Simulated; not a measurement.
```yaml
crystal:
  lattice:
    - [4.66359, 0.00000, 0.00000]
    - [0.00000, 4.66359, 0.00000]
    - [0.00000, 0.00000, 4.66359]
  atoms:
    - { symbol: Ru, position: [0.50000, 0.00000, 0.00000] }
    - { symbol: Ru, position: [0.00000, 0.50000, 0.00000] }
    - { symbol: Ru, position: [0.00000, 0.00000, 0.50000] }
    - { symbol: Pd, position: [0.00000, 0.00000, 0.00000] }
    - { symbol: Pt, position: [0.50000, 0.50000, 0.50000] }
```

Space group Pm-3m; a structure generated by program, which may or may not match a known phase; spin-polarised.

The calculation used an electronic-structure code, DFT PBE, scalar-relativistic, plane waves, PAW.

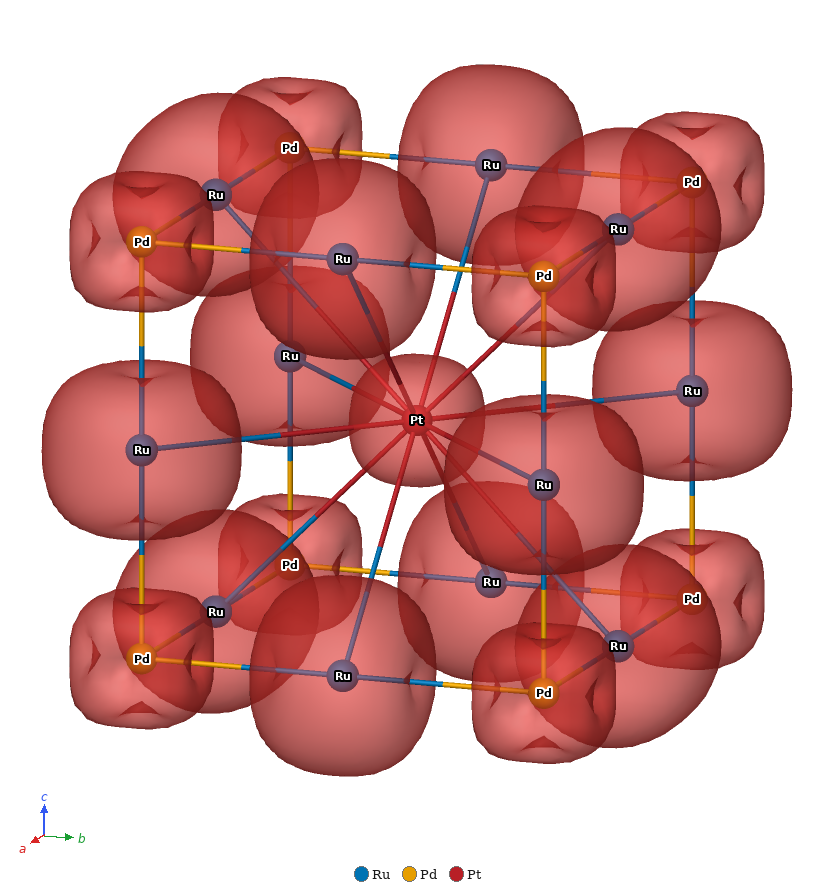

PdRu3Pt. Isosurface of the spin density at +0.08 e/Å³ (red), seen slightly off an axis. Sticks mark near contacts.

The density is the valence pseudo-density of a PAW calculation; it isn't the true density close to the nuclei.

Which atoms carry the moments, and with what signs?

The largest spin moments sit on Ru: +1.6 μB (×3); Pd: +0.5 μB in one cell of 5 atoms, with smaller moments on other sites: Pt (up to +0.33 μB): parallel main moments (a ferromagnetic arrangement) in this solution. The cell of the calculation (5 atoms) carries 6.3 μB of net spin moment.

Run time: the run behind this (5 atoms in its input, 2 SCF iterations) took 4.1 min of wall time on one thread of AMD EPYC (Zen 3), with a peak memory of 0.69 GiB. The command was `dft run input.yaml --threads 1 --pin off --max-ram 2560MiB --backend cpu --events-out ev --progress --plain --runs-dir out`. The host was shared, so the time is rough. The program was a development build.
